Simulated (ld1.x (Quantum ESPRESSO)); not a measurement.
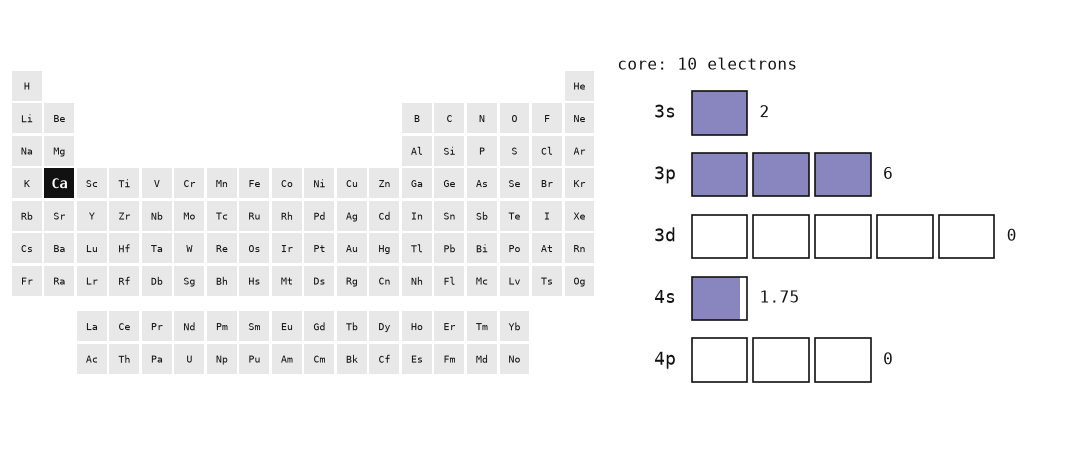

Left, the place of calcium in the periodic table; right, the valence shells of the reference configuration: a box for each of the 2l + 1 orbitals, shaded by the share of the shell that is filled, with the electron count at the right.

Ca: pseudopotential generation (part 1 of 2)

- system: calcium (Ca, Z = 20), core [Ne], reference valence 3s2 3p6 3d0 4s1.75 4p0 (an ion of charge +0.25), valence charge 10.
- method: PAW potential, LDA (PZ), non-relativistic, made with ld1.x (Quantum ESPRESSO) 7.5

### Key numbers

- outcome: generated, but the overlap operator is not positive, so unusable
- largest excitation error: +217 meV (all-electron minus pseudo) for 3s1 3p6 3d0 4s2 4p0, out of 7 test configurations
- lowest eigenvalue of the overlap operator S in a Bessel basis (separate test): -0.95 (p channel); it is negative, so in a basis up to 400 Ry S is not positive definite
- density cutoff estimated by the generator: 242 Ry
- range over which the phases arctan(r u′/u) at the test radius agree within 0.05 rad (a looser test near the poles than one of phase shifts): s: over the whole range computed; d: over the whole range computed; p: not judged
- hardware: 1 CPU thread, shared host
- wall time: 1.8 s

### Notes

The p channel couldn't be tested for ghost states or cutoffs, since the overlap operator isn't positive definite there.

### Input file
```
 &input
   title='Ca', zed=20., rel=0, dft='PZ', iswitch=3,
   config='[Ar] 3d0 4s1.75 4p0',
   nld=3, rlderiv=2.30, eminld=-6.0, emaxld=5.0, deld=0.02
 /
 &inputp
   pseudotype=3, lpaw=.true., tm=.true., lloc=-1, rcloc=1.40,
   nlcc=.true., new_core_ps=.true., rcore=1.05,
   which_augfun='PSQ', rmatch_augfun_nc=.true.,
   file_pseudopw='Ca.UPF', file_wfcaegen='ae.wfc', file_wfcncgen='nc.wfc', file_beta='beta', file_chi='chi', file_wfcusgen='us.wfc'
 /
6
3S  1  0   2.00   0.00  1.55  1.85  0.0
4S  2  0   1.75   0.00  1.55  1.85  0.0
3P  2  1   6.00   0.00  1.95  2.10  0.0
4P  3  1   0.00   0.00  1.95  2.10  0.0
3D  3  2   0.00   0.00  1.30  1.75  0.0
3D  3  2   0.00   1.50  1.30  1.75  0.0
 &test
   configts(1)='3s2 3p6 3d0 4s1.75 4p0'
 /
```

### Input of the test run
```
 &input
   title='Ca', zed=20., rel=0, dft='PZ', iswitch=2,
   config='[Ar] 3d0 4s1.75 4p0'
 /
 &test
   file_pseudo='Ca.UPF', nconf=10,
   configts(1)='3s2 3p6 3d0 4s1.75 4p0',
   configts(2)='3s2 3p6 3d0 4s2 4p0',
   configts(3)='3s2 3p6 3d0 4s1 4p0',
   configts(4)='3s2 3p6 3d0 4s0 4p0',
   configts(5)='3s2 3p6 3d1 4s0 4p0',
   configts(6)='3s2 3p6 3d1 4s1 4p0',
   configts(7)='3s2 3p6 3d0 4s0 4p1',
   configts(8)='3s1 3p6 3d0 4s2 4p0',
   configts(9)='3s2 3p6 3d0 4s1.75 4p0', lsdts(9)=1,
   configts(10)='3s2 3p6 3d0 4s1 4p0', lsdts(10)=1
 /
```

Run as:
```bash
ld1.x < Ca.in > Ca.out
```

### Output
```
     Program LD1 v.7.5
     --------------------------- All-electron run ----------------------------

     Ca

     atomic number is 20.00
     dft =PZ   lsd =0 sic =0 latt =0  beta=0.20 tr2=1.0E-14
     Exchange-correlation= PZ
                           (   1   1   0   0   0   0   0)
     mesh =1169 r(mesh) =  99.90979 a.u. xmin = -7.00 dx = 0.01250
     1 Ry =  13.60569312 eV

     n l     nl                  e(Ry)          e(Ha)          e(eV)
     1 0     1S 1( 2.00)      -287.9906      -143.9953     -3918.3112
     2 0     2S 1( 2.00)       -30.2121       -15.1060      -411.0561
     2 1     2P 1( 6.00)       -24.6892       -12.3446      -335.9134
     3 0     3S 1( 2.00)        -3.5286        -1.7643       -48.0096
     3 1     3P 1( 6.00)        -2.1768        -1.0884       -29.6175
     3 2     3D 1( 0.00)        -0.2749        -0.1375        -3.7404
     4 0     4S 1( 1.75)        -0.3752        -0.1876        -5.1047
     4 1     4P 1( 0.00)        -0.1861        -0.0931        -2.5323

     final scf error:  8.4E-15 reached in  25 iterations

     Etot =   -1351.383492 Ry,    -675.691746 Ha,  -18386.509084 eV

     Ekin =    1349.236399 Ry,     674.618199 Ha,   18357.296389 eV
     Encl =   -3200.513036 Ry,   -1600.256518 Ha,  -43545.198201 eV
     Eh   =     568.082455 Ry,     284.041227 Ha,    7729.155545 eV
     Exc  =     -68.189309 Ry,     -34.094655 Ha,    -927.762818 eV

     normalization and overlap integrals

     s(1S/1S) =  1.000000  <r> =   0.0775  <r2> =    0.0081  r(max) =   0.0506
     s(2S/2S) =  1.000000  <r> =   0.3680  <r2> =    0.1603  r(max) =   0.3025
     s(2P/2P) =  1.000000  <r> =   0.3292  <r2> =    0.1341  r(max) =   0.2477
     s(3S/3S) =  1.000000  <r> =   1.1645  <r2> =    1.5674  r(max) =   1.0043
     s(3P/3P) =  1.000000  <r> =   1.2742  <r2> =    1.9194  r(max) =   1.0427
     s(3D/3D) =  1.000000  <r> =   2.1739  <r2> =    6.4494  r(max) =   1.2577
     s(4S/4S) =  1.000000  <r> =   3.8685  <r2> =   17.1148  r(max) =   3.2929
     s(4P/4P) =  1.000000  <r> =   4.9873  <r2> =   28.6323  r(max) =   4.1756

     ------------------------ End of All-electron run ------------------------

     --------------------- Generating PAW atomic setup --------------------

      Generating local potential from pseudized AE potential:
      Matching radius rcloc =   1.4000

      Local pseudo, rcloc= 1.390 Estimated cut-off energy=    12.59 Ry

      Computing core charge for nlcc:

       r > 1.06 : true rho core
      Core charge pseudized with two Bessel functions
      Integrated core pseudo-charge :   0.71
      Wfc-us  3S rcutus= 1.830  Estimated cut-off energy=    15.92 Ry
      Wfc-us  4S rcutus= 1.830  Estimated cut-off energy=    32.21 Ry
      Wfc-us  3P rcutus= 2.126  Estimated cut-off energy=    18.64 Ry
      Wfc-us  4P rcutus= 2.126  Estimated cut-off energy=    35.09 Ry
      Wfc-us  3D rcutus= 1.741  Estimated cut-off energy=    37.16 Ry
      Wfc-us  3D rcutus= 1.741  Estimated cut-off energy=    53.31 Ry

     Required augmentation: PSQ   radius:    2.100000

     Q pseudized with Bessel functions
     Expected ecutrho=     242.0443 due to l1=  2   l2=  2

     Estimated PAW energy = -129.466381 Ryd

     The PAW screened D coefficients
     5.30283     2.44483     0.00000     0.00000     0.00000     0.00000
     2.44483     0.98410     0.00000     0.00000     0.00000     0.00000
     0.00000     0.00000    -0.54918     0.42138     0.00000     0.00000
     0.00000     0.00000     0.42138     0.14988     0.00000     0.00000
     0.00000     0.00000     0.00000     0.00000    -0.36248    -0.25944
     0.00000     0.00000     0.00000     0.00000    -0.25944    -0.16833

     The PAW descreened D coefficients (US)
     1.55331    -0.80553     0.00000     0.00000     0.00000     0.00000
    -0.80553    -0.26152     0.00000     0.00000     0.00000     0.00000
     0.00000     0.00000     2.88742    -0.03887     0.00000     0.00000
     0.00000     0.00000    -0.03887    -0.80529     0.00000     0.00000
     0.00000     0.00000     0.00000     0.00000     0.92446     1.09506
     0.00000     0.00000     0.00000     0.00000     1.09506     1.24928

     ------------------- End of pseudopotential generation -------------------

     --------------------------- All-electron run ----------------------------

     Ca

     atomic number is 20.00
     dft = SLA  PZ   NOGX NOGC   lsd =0 sic =0 latt =0  beta=0.20 tr2=1.0E-14
     Exchange-correlation=  SLA  PZ   NOGX NOGC
                           (   1   1   0   0   0   0   0)
     mesh =1169 r(mesh) =  99.90979 a.u. xmin = -7.00 dx = 0.01250
     1 Ry =  13.60569312 eV

     n l     nl                  e(Ry)          e(Ha)          e(eV)
     1 0     1S 1( 2.00)      -287.9906      -143.9953     -3918.3112
     2 0     2S 1( 2.00)       -30.2121       -15.1060      -411.0561
     2 1     2P 1( 6.00)       -24.6892       -12.3446      -335.9134
     3 0     3S 1( 2.00)        -3.5286        -1.7643       -48.0096
     3 1     3P 1( 6.00)        -2.1768        -1.0884       -29.6175
     3 2     3D 1( 0.00)        -0.2749        -0.1375        -3.7404
     4 0     4S 1( 1.75)        -0.3752        -0.1876        -5.1047
     4 1     4P 1( 0.00)        -0.1861        -0.0931        -2.5323

     final scf error:  8.4E-15 reached in  25 iterations

     Etot =   -1351.383492 Ry,    -675.691746 Ha,  -18386.509084 eV

     Ekin =    1349.236399 Ry,     674.618199 Ha,   18357.296389 eV
     Encl =   -3200.513036 Ry,   -1600.256518 Ha,  -43545.198201 eV
     Eh   =     568.082455 Ry,     284.041227 Ha,    7729.155545 eV
     Exc  =     -68.189309 Ry,     -34.094655 Ha,    -927.762818 eV

     normalization and overlap integrals

     s(1S/1S) =  1.000000  <r> =   0.0775  <r2> =    0.0081  r(max) =   0.0506
     s(2S/2S) =  1.000000  <r> =   0.3680  <r2> =    0.1603  r(max) =   0.3025
     s(2P/2P) =  1.000000  <r> =   0.3292  <r2> =    0.1341  r(max) =   0.2477
     s(3S/3S) =  1.000000  <r> =   1.1645  <r2> =    1.5674  r(max) =   1.0043
     s(3P/3P) =  1.000000  <r> =   1.2742  <r2> =    1.9194  r(max) =   1.0427
     s(3D/3D) =  1.000000  <r> =   2.1739  <r2> =    6.4494  r(max) =   1.2577
     s(4S/4S) =  1.000000  <r> =   3.8685  <r2> =   17.1148  r(max) =   3.2929
     s(4P/4P) =  1.000000  <r> =   4.9873  <r2> =   28.6323  r(max) =   4.1756

     ------------------------ End of All-electron run ------------------------

     Computing logarithmic derivative in   2.30605
     Computing logarithmic derivative in   2.30605
     Computing the partial wave expansion
     R is outside the sphere for l=    0 j= 0.00
     R is outside the sphere for l=    0 j= 0.00
     R is outside the sphere for l=    1 j= 0.00
     R is outside the sphere for l=    1 j= 0.00
     R is outside the sphere for l=    2 j= 0.00
     R is outside the sphere for l=    2 j= 0.00

     ---------------------- Testing the pseudopotential ----------------------

     Ca

     atomic number is 20.00   valence charge is 10.00
     dft = SLA  PZ   NOGX NOGC   lsd =0 sic =0 latt =0  beta=0.20 tr2=1.0E-14
     mesh =1169 r(mesh) =  99.90979 xmin = -7.00 dx = 0.01250

     n l     nl             e AE (Ry)        e PS (Ry)    De AE-PS (Ry)
     1 0     3S   1( 2.00)       -3.52864       -3.52864        0.00000
     2 1     3P   1( 6.00)       -2.17685       -2.17685       -0.00000
     3 2     3D   1( 0.00)       -0.27491       -0.27491       -0.00000
     2 0     4S   1( 1.75)       -0.37518       -0.37518       -0.00000
     3 1     4P   1( 0.00)       -0.18612       -0.18612       -0.00000

     eps = 3.3E-17  iter =  4

     Etot =   -1351.383492 Ry,    -675.691746 Ha,  -18386.509084 eV
     Etotps =  -129.466381 Ry,     -64.733190 Ha,   -1761.479848 eV

     Ekin =      89.611102 Ry,      44.805551 Ha,    1219.221151 eV
     Encl =    -206.452308 Ry,    -103.226154 Ha,   -2808.926750 eV
     Ehrt =      55.564135 Ry,      27.782067 Ha,     755.988567 eV
     Ecxc =     -68.189309 Ry,     -34.094655 Ha,    -927.762817 eV
     (Ecc =      -0.799177 Ry,      -0.399588 Ha,     -10.873353 eV)

     ---------------------- End of pseudopotential test ----------------------
```

### Output of the test run (extracts)
```
     ---------------------- Testing the pseudopotential ----------------------

     Ca

     atomic number is 20.00   valence charge is 10.00
     dft =SLA  PZ   NOGX NOGC   lsd =0 sic =0 latt =0  beta=0.20 tr2=1.0E-14
     mesh =1169 r(mesh) =  99.90979 xmin = -7.00 dx = 0.01250

     n l     nl             e AE (Ry)        e PS (Ry)    De AE-PS (Ry)
     1 0     3S   1( 2.00)       -3.52864       -3.52864        0.00000
     2 1     3P   1( 6.00)       -2.17685       -2.17685       -0.00000
     3 2     3D   1( 0.00)       -0.27491       -0.27491       -0.00000
     2 0     4S   1( 1.75)       -0.37518       -0.37518       -0.00000
     3 1     4P   1( 0.00)       -0.18612       -0.18612       -0.00000

     eps = 2.6E-17  iter =  4

     Etot =   -1351.383492 Ry,    -675.691746 Ha,  -18386.509084 eV
     Etotps =  -129.466381 Ry,     -64.733190 Ha,   -1761.479848 eV

     Ekin =      89.611102 Ry,      44.805551 Ha,    1219.221152 eV
     Encl =    -206.452308 Ry,    -103.226154 Ha,   -2808.926750 eV
     Ehrt =      55.564135 Ry,      27.782067 Ha,     755.988567 eV
     Ecxc =     -68.189309 Ry,     -34.094655 Ha,    -927.762817 eV
     (Ecc =      -0.799177 Ry,      -0.399588 Ha,     -10.873353 eV)

     ---------------------- End of pseudopotential test ----------------------

     ---------------------- Testing the pseudopotential ----------------------

     Ca

     atomic number is 20.00   valence charge is 10.00
     dft =SLA  PZ   NOGX NOGC   lsd =0 sic =0 latt =0  beta=0.20 tr2=1.0E-14
     mesh =1169 r(mesh) =  99.90979 xmin = -7.00 dx = 0.01250

     n l     nl             e AE (Ry)        e PS (Ry)    De AE-PS (Ry)
     1 0     3S   1( 2.00)       -3.41148       -3.41172        0.00024
     2 1     3P   1( 6.00)       -2.06011       -2.06031        0.00020
     3 2     3D   1( 0.00)       -0.16586       -0.16596        0.00010
     2 0     4S   1( 2.00)       -0.28326       -0.28327        0.00001
     3 1     4P   1( 0.00)       -0.10712       -0.10713        0.00001

     eps = 5.5E-15  iter =  9

     Etot =   -1351.465711 Ry,    -675.732855 Ha,  -18387.627727 eV
     Etotps =  -129.548601 Ry,     -64.774300 Ha,   -1762.598505 eV
     dEtot_ae =      -0.082219 Ry
     dEtot_ps =      -0.082220 Ry,   Delta E=       0.000001 Ry

     Ekin =      89.668546 Ry,      44.834273 Ha,    1220.002717 eV
     Encl =    -207.644800 Ry,    -103.822400 Ha,   -2825.151424 eV
     Ehrt =      56.691931 Ry,      28.345965 Ha,     771.333015 eV
     Ecxc =     -68.264278 Ry,     -34.132139 Ha,    -928.782813 eV
     (Ecc =      -0.799177 Ry,      -0.399588 Ha,     -10.873353 eV)

     ---------------------- End of pseudopotential test ----------------------

     ---------------------- Testing the pseudopotential ----------------------

     Ca

     atomic number is 20.00   valence charge is 10.00
     dft =SLA  PZ   NOGX NOGC   lsd =0 sic =0 latt =0  beta=0.20 tr2=1.0E-14
     mesh =1169 r(mesh) =  99.90979 xmin = -7.00 dx = 0.01250

     n l     nl             e AE (Ry)        e PS (Ry)    De AE-PS (Ry)
     1 0     3S   1( 2.00)       -3.92196       -3.92079       -0.00117
     2 1     3P   1( 6.00)       -2.56814       -2.56716       -0.00098
     3 2     3D   1( 0.00)       -0.64007       -0.63950       -0.00057
     2 0     4S   1( 1.00)       -0.67161       -0.67155       -0.00006
     3 1     4P   1( 0.00)       -0.44658       -0.44654       -0.00004

     eps = 3.3E-15  iter = 10

     Etot =   -1350.992557 Ry,    -675.496278 Ha,  -18381.190139 eV
     Etotps =  -129.075462 Ry,     -64.537731 Ha,   -1756.161124 eV
     dEtot_ae =       0.390935 Ry
     dEtot_ps =       0.390919 Ry,   Delta E=       0.000016 Ry

     Ekin =      89.323344 Ry,      44.661672 Ha,    1215.306008 eV
     Encl =    -202.411166 Ry,    -101.205583 Ha,   -2753.944216 eV
     Ehrt =      51.959788 Ry,      25.979894 Ha,     706.948927 eV
     Ecxc =     -67.947427 Ry,     -33.973714 Ha,    -924.471844 eV
     (Ecc =      -0.799177 Ry,      -0.399588 Ha,     -10.873353 eV)

     ---------------------- End of pseudopotential test ----------------------

     ---------------------- Testing the pseudopotential ----------------------

     Ca

     atomic number is 20.00   valence charge is 10.00
     dft =SLA  PZ   NOGX NOGC   lsd =0 sic =0 latt =0  beta=0.20 tr2=1.0E-14
     mesh =1169 r(mesh) =  99.90979 xmin = -7.00 dx = 0.01250

     n l     nl             e AE (Ry)        e PS (Ry)    De AE-PS (Ry)
     1 0     3S   1( 2.00)       -4.52772       -4.52399       -0.00373
     2 1     3P   1( 6.00)       -3.16883       -3.16569       -0.00314
     3 2     3D   1( 0.00)       -1.19327       -1.19111       -0.00216
     2 0     4S   1( 0.00)       -1.05369       -1.05340       -0.00029
     3 1     4P   1( 0.00)       -0.77116       -0.77166        0.00050

     eps = 5.0E-17  iter = 10

     Etot =   -1350.117909 Ry,    -675.058955 Ha,  -18369.289952 eV
     Etotps =  -128.200974 Ry,     -64.100487 Ha,   -1744.263116 eV
     dEtot_ae =       1.265583 Ry
     dEtot_ps =       1.265406 Ry,   Delta E=       0.000176 Ry

     Ekin =      88.649425 Ry,      44.324712 Ha,    1206.136871 eV
     Encl =    -196.088180 Ry,     -98.044090 Ha,   -2667.915605 eV
     Ehrt =      46.863840 Ry,      23.431920 Ha,     637.615032 eV
     Ecxc =     -67.626060 Ry,     -33.813030 Ha,    -920.099414 eV
     (Ecc =      -0.799177 Ry,      -0.399588 Ha,     -10.873353 eV)

     ---------------------- End of pseudopotential test ----------------------

     ---------------------- Testing the pseudopotential ----------------------

     Ca

     atomic number is 20.00   valence charge is 10.00
     dft =SLA  PZ   NOGX NOGC   lsd =0 sic =0 latt =0  beta=0.20 tr2=1.0E-14
     mesh =1169 r(mesh) =  99.90979 xmin = -7.00 dx = 0.01250

     n l     nl             e AE (Ry)        e PS (Ry)    De AE-PS (Ry)
     1 0     3S   1( 2.00)       -3.62660       -3.63466        0.00806  !
     2 1     3P   1( 6.00)       -2.28765       -2.29425        0.00660  !
     3 2     3D   1( 1.00)       -0.43370       -0.43571        0.00201
     2 0     4S   1( 0.00)       -0.56647       -0.56585       -0.00062
     3 1     4P   1( 0.00)       -0.36426       -0.36403       -0.00023

     eps = 9.4E-15  iter = 19

     Etot =   -1350.903713 Ry,    -675.451856 Ha,  -18379.981352 eV
     Etotps =  -128.988178 Ry,     -64.494089 Ha,   -1754.973565 eV
     dEtot_ae =       0.479779 Ry
     dEtot_ps =       0.478203 Ry,   Delta E=       0.001577 Ry

     Ekin =      87.883545 Ry,      43.941772 Ha,    1195.716537 eV
     Encl =    -203.079239 Ry,    -101.539619 Ha,   -2763.033805 eV
     Ehrt =      54.430992 Ry,      27.215496 Ha,     740.571378 eV
     Ecxc =     -68.223476 Ry,     -34.111738 Ha,    -928.227675 eV
     (Ecc =      -0.799177 Ry,      -0.399588 Ha,     -10.873353 eV)

     ---------------------- End of pseudopotential test ----------------------

     ---------------------- Testing the pseudopotential ----------------------

     Ca

     atomic number is 20.00   valence charge is 10.00
     dft =SLA  PZ   NOGX NOGC   lsd =0 sic =0 latt =0  beta=0.20 tr2=1.0E-14
     mesh =1169 r(mesh) =  99.90979 xmin = -7.00 dx = 0.01250

     n l     nl             e AE (Ry)        e PS (Ry)    De AE-PS (Ry)
     1 0     3S   1( 2.00)       -3.22839       -3.23374        0.00535  !
     2 1     3P   1( 6.00)       -1.88751       -1.89169        0.00418
     3 2     3D   1( 1.00)       -0.06481       -0.06525        0.00043
     2 0     4S   1( 1.00)       -0.24692       -0.24624       -0.00068
     3 1     4P   1( 0.00)       -0.09233       -0.09205       -0.00028

     eps = 4.2E-15  iter = 20

     Etot =   -1351.308262 Ry,    -675.654131 Ha,  -18385.485521 eV
     Etotps =  -129.392127 Ry,     -64.696063 Ha,   -1760.469571 eV
     dEtot_ae =       0.075231 Ry
     dEtot_ps =       0.074254 Ry,   Delta E=       0.000977 Ry

     Ekin =      88.554182 Ry,      44.277091 Ha,    1204.841021 eV
     Encl =    -207.758080 Ry,    -103.879040 Ha,   -2826.692679 eV
     Ehrt =      58.225545 Ry,      29.112773 Ha,     792.198900 eV
     Ecxc =     -68.413774 Ry,     -34.206887 Ha,    -930.816813 eV
     (Ecc =      -0.799177 Ry,      -0.399588 Ha,     -10.873353 eV)

     ---------------------- End of pseudopotential test ----------------------

     ---------------------- Testing the pseudopotential ----------------------

     Ca

     atomic number is 20.00   valence charge is 10.00
     dft =SLA  PZ   NOGX NOGC   lsd =0 sic =0 latt =0  beta=0.20 tr2=1.0E-14
     mesh =1169 r(mesh) =  99.90979 xmin = -7.00 dx = 0.01250

     n l     nl             e AE (Ry)        e PS (Ry)    De AE-PS (Ry)
     1 0     3S   1( 2.00)       -4.01085       -4.00978       -0.00106
     2 1     3P   1( 6.00)       -2.65526       -2.65420       -0.00105
     3 2     3D   1( 0.00)       -0.71326       -0.71245       -0.00081
     2 0     4S   1( 0.00)       -0.71439       -0.71403       -0.00035
     3 1     4P   1( 1.00)       -0.48701       -0.48692       -0.00008

     eps = 2.8E-15  iter = 11

     Etot =   -1350.766615 Ry,    -675.383307 Ha,  -18378.116041 eV
     Etotps =  -128.849648 Ry,     -64.424824 Ha,   -1753.088763 eV
     dEtot_ae =       0.616877 Ry
     dEtot_ps =       0.616733 Ry,   Delta E=       0.000144 Ry

     Ekin =      88.989833 Ry,      44.494917 Ha,    1210.768365 eV
     Encl =    -201.165777 Ry,    -100.582888 Ha,   -2736.999825 eV
     Ehrt =      51.199116 Ry,      25.599558 Ha,     696.599455 eV
     Ecxc =     -67.872820 Ry,     -33.936410 Ha,    -923.456758 eV
     (Ecc =      -0.799177 Ry,      -0.399588 Ha,     -10.873353 eV)

     ---------------------- End of pseudopotential test ----------------------
```

(Continued in part 2.)
